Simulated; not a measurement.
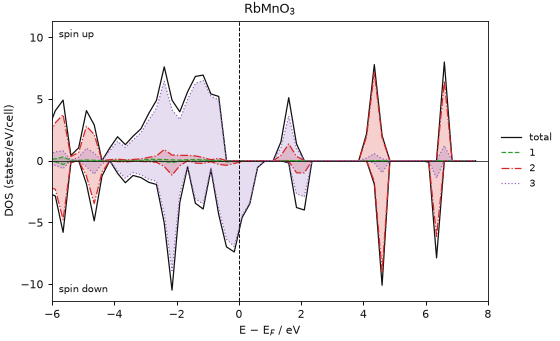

Density of states. Energies are counted from the Fermi level. The partial curves are projected on Löwdin-orthogonalised atomic shells. Spin-down states are drawn negative.

Structure: RbMnO3, space group P6_3/mmc (No. 194), 10 atoms in the cell, a structure borrowed from another compound; a = 5.79 Å, b = 5.79 Å, c = 4.89 Å, α = 90.00°, β = 90.00°, γ = 120.00°.

Computed with an electronic-structure code: DFT with r2SCAN, PAW plane waves, U = 7.35 eV, J = 0.88 eV on Mn d, spin-polarised, 4×4×4 k mesh, 500 eV cutoff.

The numbered curves are projections. Which is which? The candidates: Mn 3d, O 2p, Rb 4p.

1 is Rb 4p; 2 is Mn 3d; 3 is O 2p.

Metal or insulator, and how many states lie at the Fermi level?

It is a half-metal: only one spin has states at the Fermi level. The density of states at the Fermi level is about 6 per eV and cell (mean within 0.25 eV), or 0.6 per atom.

This magnetic state lies 143 meV an atom above the lowest one found. The structure was built from a prototype or by substitution, so it need not be a known phase. The atoms aren't at rest in this cell (largest force 1.9 eV/Å), so the relaxed material can differ. Some starting moments didn't survive the run.

Cost: the run behind this (10 atoms in its input) took 2.3 min on 2 threads (processor not recorded). The program was a development build.
